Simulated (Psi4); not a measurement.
**ZnH2O2: property calculation**

- system: ZnH2O2
- method: M06-2X/6-31G, RKS (Psi4 1.11)

The geometry comes from this level: PBE0-D4/def2-TZVP.

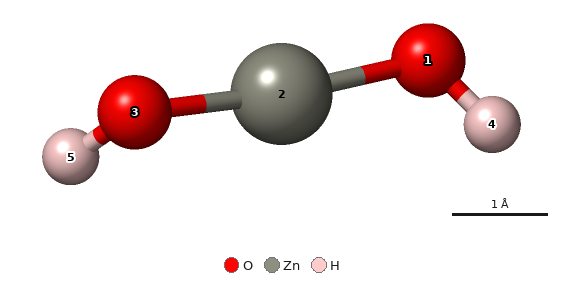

**Figure 1.** The input geometry (ball-and-stick view, seen at a tilt; atoms are numbered from 1 in the order of the input). Sticks mark near contacts. Bond lengths as drawn: H–O 0.96 Å and O–Zn 1.77 Å.

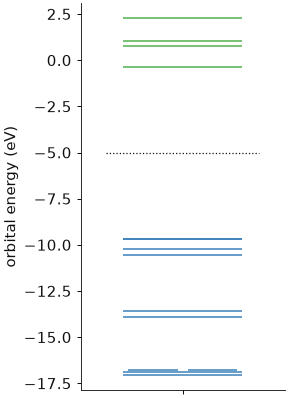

**Figure 2.** Orbital energies near the frontier; the dotted line parts filled from empty levels, and levels within 0.02 eV of each other stand side by side. Highest filled −9.66 eV, lowest empty −0.36 eV, 9.30 eV apart.

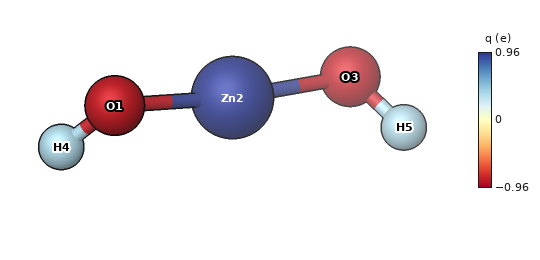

**Figure 3.** Mulliken charges, as the colour of each atom (ball-and-stick view, seen at an oblique angle; atoms are numbered from 1 in the order of the input). By element: O −0.84, Zn +0.92 and H +0.38 e.

The input and output of the run follow.

Input (job.py)
```python
import psi4

psi4.set_memory(1600000000)
psi4.set_num_threads(1)
psi4.set_output_file('output.dat', False)

molecule = psi4.geometry("""
0 1
O     -0.713000    -0.275500    -1.616200
Zn     0.044300    -0.184300    -0.024000
O      0.834800    -0.256800     1.552900
H     -1.554400     0.177900    -1.691600
H      1.438200     0.465000     1.737600
symmetry c1
""")

options = {'basis': '6-31G', 'puream': True, 'scf_type': 'pk', 'dft_radial_points': 99, 'dft_spherical_points': 590}
psi4.set_options(options)

E, wfn = psi4.energy("m06-2x", return_wfn=True)
psi4.oeprop(wfn, "DIPOLE", "QUADRUPOLE", "MULLIKEN_CHARGES", "LOWDIN_CHARGES", title="M06-2X")
print('E =', round(E, 9))
```

Launched with:
```bash
python job.py
```

The program's output
```
Psi4 1.11 release

   => Loading Basis Set <=

    Name: 6-31G
    Role: ORBITAL
    Keyword: BASIS

         ---------------------------------------------------------
                                   SCF
                              RKS Reference
                        1 Threads,   1525 MiB Core
         ---------------------------------------------------------

  ==> Geometry <==

    Molecular point group: c1
    Full point group: C1

    Geometry (in Angstrom), charge = 0, multiplicity = 1:

       Center              X                  Y                   Z               Mass
    ------------   -----------------  -----------------  -----------------  -----------------
         O           -0.760614748088    -0.074873266086    -1.590668502368    15.994914619570
         ZN          -0.003314748088     0.016326733914     0.001531497632    63.929142010000
         O            0.787185251912    -0.056173266086     1.578431497632    15.994914619570
         H           -1.602014748088     0.378526733914    -1.666068502368     1.007825032230
         H            1.390585251912     0.665626733914     1.763131497632     1.007825032230

  Running in c1 symmetry.

  Rotational constants: A =     11.92366  B =      0.15330  C =      0.15321 [cm^-1]
  Rotational constants: A = 357462.47275  B =   4595.92881  C =   4593.26810 [MHz]
  Nuclear repulsion =  178.092009488127701

  Charge       = 0
  Multiplicity = 1
  Electrons    = 48
  Nalpha       = 24
  Nbeta        = 24

  ==> Algorithm <==

  SCF Algorithm Type is PK.
  DIIS enabled.
  MOM disabled.
  Fractional occupation disabled.
  Guess Type is SAD.
  Energy threshold   = 1.00e-06
  Density threshold  = 1.00e-06
  Integral threshold = 1.00e-12

  ==> Primary Basis <==

  Basis Set: 6-31G
    Blend: 6-31G
    Number of shells: 25
    Number of basis functions: 49
    Number of Cartesian functions: 51
    Spherical Harmonics?: true
    Max angular momentum: 2

  ==> DFT Potential <==

   => LibXC <=

    Version 7.1.2

   => Composite Functional: M06-2X <=

    Deriv               =              1
    GGA                 =           TRUE
    Meta                =           TRUE

    Exchange Hybrid     =           TRUE
    MP2 Hybrid          =          FALSE

   => Exchange Functionals <=

    1.0000   XC_HYB_MGGA_X_M06_2X

   => Exact (HF) Exchange <=

    0.5400               HF

   => Correlation Functionals <=

    1.0000   XC_MGGA_C_M06_2X

   => LibXC Density Thresholds  <==

    XC_MGGA_C_M06_2X:  1.00E-12
    XC_HYB_MGGA_X_M06_2X:  1.00E-15

   => Molecular Quadrature <=

    Radial Scheme          =       TREUTLER
    Pruning Scheme         =           NONE
    Nuclear Scheme         =       TREUTLER

    Blocking Scheme        =         OCTREE
    BS radius alpha        =              1
    Pruning alpha          =              1
    Radial Points          =             99
    Spherical Points       =            590
    Total Points           =         280989
    Total Blocks           =           2120
    Max Points             =            256
    Max Functions          =             48
    Weights Tolerance      =       1.00E-15

  ==> Integral Setup <==

  Using in-core PK algorithm.
   Calculation information:
      Number of atoms:                   5
      Number of AO shells:              25
      Number of primitives:             78
      Number of atomic orbitals:        51
      Number of basis functions:        49

      Integral cutoff                 1.00e-12
      Number of threads:                 1

  Performing in-core PK
  Using 1501850 doubles for integral storage.
  We computed 47771 shell quartets total.
  Whereas there are 52975 unique shell quartets.

  ==> DiskJK: Disk-Based J/K Matrices <==

    J tasked:                  Yes
    K tasked:                  Yes
    wK tasked:                  No
    Memory [MiB]:              414
    Schwarz Cutoff:          1E-12

  Cached 100.0% of DFT collocation blocks in 0.712 [GiB].

  Minimum eigenvalue in the overlap matrix is 3.3940092098E-02.
  Reciprocal condition number of the overlap matrix is 8.8748307323E-03.
    Using symmetric orthogonalization.

  ==> Pre-Iterations <==

  SCF Guess: Superposition of Atomic Densities via on-the-fly atomic UHF (no occupation information).

   -------------------------
    Irrep   Nso     Nmo
   -------------------------
     A         49      49
   -------------------------
    Total      49      49
   -------------------------

  ==> Iterations <==

                        Total Energy        Delta E     RMS |[F,P]|

   @RKS iter SAD: -1926.95814384460846   -1.92696e+03   0.00000e+00
   @RKS iter   1: -1928.78423807121499   -1.82609e+00   5.67568e-02 ADIIS/DIIS
   @RKS iter   2: -1889.06977894654619    3.97145e+01   1.23635e-01 ADIIS
   @RKS iter   3: -1929.53790582759643   -4.04681e+01   4.93085e-02 ADIIS/DIIS
   @RKS iter   4: -1930.61091589852867   -1.07301e+00   2.58039e-03 ADIIS/DIIS
   @RKS iter   5: -1930.61384116351269   -2.92526e-03   1.15986e-03 ADIIS/DIIS
   @RKS iter   6: -1930.61509167997315   -1.25052e-03   1.40412e-04 ADIIS/DIIS
   @RKS iter   7: -1930.61514342747364   -5.17475e-05   5.53189e-05 DIIS
   @RKS iter   8: -1930.61514757077816   -4.14330e-06   6.62754e-06 DIIS
   @RKS iter   9: -1930.61514761749208   -4.67139e-08   1.13045e-06 DIIS
   @RKS iter  10: -1930.61514761965464   -2.16255e-09   1.34782e-07 DIIS
  Energy and wave function converged.

  ==> Post-Iterations <==

   Electrons on quadrature grid:
      Ntotal   =   47.9999999833 ; deviation = -1.673e-08

    Orbital Energies [Eh]
    ---------------------

    Doubly Occupied:

       1A   -349.367299     2A    -42.905818     3A    -37.893828
       4A    -37.893795     5A    -37.892556     6A    -19.609427
       7A    -19.609386     8A     -5.069301     9A     -3.446346
      10A     -3.446260    11A     -3.445316    12A     -1.079392
      13A     -1.068338    14A     -0.638608    15A     -0.626618
      16A     -0.620609    17A     -0.616862    18A     -0.616833
      19A     -0.511324    20A     -0.498489    21A     -0.388322
      22A     -0.374699    23A     -0.356251    24A     -0.355074

    Virtual:

      25A     -0.013376    26A      0.028999    27A      0.038231
      28A      0.083803    29A      0.182445    30A      0.207627
      31A      0.227538    32A      0.243171    33A      0.261906
      34A      0.539819    35A      0.955869    36A      0.965372
      37A      1.009019    38A      1.057377    39A      1.110462
      40A      1.135308    41A      1.232608    42A      1.241368
      43A      1.436974    44A      1.891455    45A      2.164052
      46A      2.166294    47A      2.284978    48A      2.293862
      49A      2.578109

    Final Occupation by Irrep:
              A
    DOCC [    24 ]
    NA   [    24 ]
    NB   [    24 ]

  @RKS Final Energy: -1930.61514761965464

   => Energetics <=

    Nuclear Repulsion Energy =            178.0920094881277009
    One-Electron Energy =               -3047.0173411038554150
    Two-Electron Energy =                 980.5567524045444543
    DFT Exchange-Correlation Energy =     -42.2465684084712052
    Empirical Dispersion Energy =           0.0000000000000000
    VV10 Nonlocal Energy =                  0.0000000000000000
    Total Energy =                      -1930.6151476196544081

Computation Completed

Properties will be evaluated at   0.000000,   0.000000,   0.000000 [a0]

Properties computed using the SCF density matrix

 Multipole Moments:

 ------------------------------------------------------------------------------------
     Multipole            Electronic (a.u.)      Nuclear  (a.u.)        Total (a.u.)
 ------------------------------------------------------------------------------------

 L = 1.  Multiply by 2.5417464519 to convert [e a0] to [Debye]
 Dipole X            :         -0.0160244           -0.1857750           -0.2017994
 Dipole Y            :          0.0786775            0.9176193            0.9962968
 Dipole Z            :          0.0074865            0.0852491            0.0927356
 Magnitude           :                                                    1.0207498

 ------------------------------------------------------------------------------------

	total time  =          7 seconds =       0.12 minutes

Properties will be evaluated at   0.000000,   0.000000,   0.000000 [a0]

Properties computed using the M06-2X density matrix

 Multipole Moments:

 ------------------------------------------------------------------------------------
     Multipole            Electronic (a.u.)      Nuclear  (a.u.)        Total (a.u.)
 ------------------------------------------------------------------------------------

 L = 1.  Multiply by 2.5417464519 to convert [e a0] to [Debye]
 Dipole X            :         -0.0160244           -0.1857750           -0.2017994
 Dipole Y            :          0.0786775            0.9176193            0.9962968
 Dipole Z            :          0.0074865            0.0852491            0.0927356
 Magnitude           :                                                    1.0207498

 L = 2.  Multiply by 1.3450342976 to convert [e a0^2] to [Debye ang]
 Quadrupole XX       :        -65.1389426           50.3022747          -14.8366679
 Quadrupole XY       :         -1.0066629            1.4978092            0.4911463
 Quadrupole XZ       :        -88.4116431           88.3478940           -0.0637491
 Quadrupole YY       :        -19.5794534            2.3727220          -17.2067314
 Quadrupole YZ       :         -2.0171486            2.8109611            0.7938125
 Quadrupole ZZ       :       -190.3820324          164.4756236          -25.9064088
 Traceless XX        :         26.5612002          -22.0812654            4.4799348
 Traceless YY        :         72.1206894          -70.0108181            2.1098713
 Traceless ZZ        :        -98.6818896           92.0920835           -6.5898061

 ------------------------------------------------------------------------------------
  Mulliken Charges: (a.u.)
   Center  Symbol    Alpha    Beta     Spin     Total
       1     O     4.41996  4.41996  0.00000 -0.83992
       2    ZN    14.54090 14.54090  0.00000  0.91820
       3     O     4.41996  4.41996  0.00000 -0.83993
       4     H     0.30959  0.30959  0.00000  0.38082
       5     H     0.30959  0.30959  0.00000  0.38083

   Total alpha = 24.00000, Total beta = 24.00000, Total charge =  0.00000

  Lowdin Charges: (a.u.)
   Center  Symbol    Alpha    Beta     Spin     Total
       1     O     4.30864  4.30864  0.00000 -0.61727
       2    ZN    14.67634 14.67634  0.00000  0.64731
       3     O     4.30863  4.30863  0.00000 -0.61727
       4     H     0.35319  0.35319  0.00000  0.29361
       5     H     0.35319  0.35319  0.00000  0.29362

  Total alpha = 24.00000, Total beta = 24.00000, Total charge =  0.00000
```

Standard output
```
E = -1930.61514762
```

Key numbers

- outcome: converged
- total energy: −1930.615148 hartree
- basis functions: 49
- HOMO: −9.66 eV
- LUMO: −0.36 eV
- dipole moment: 2.59 D
- hardware: 1 thread of AMD EPYC (Zen 4), 16 GiB of memory available, shared host
- wall time: 8.7 s
- peak memory: 0.99 GiB
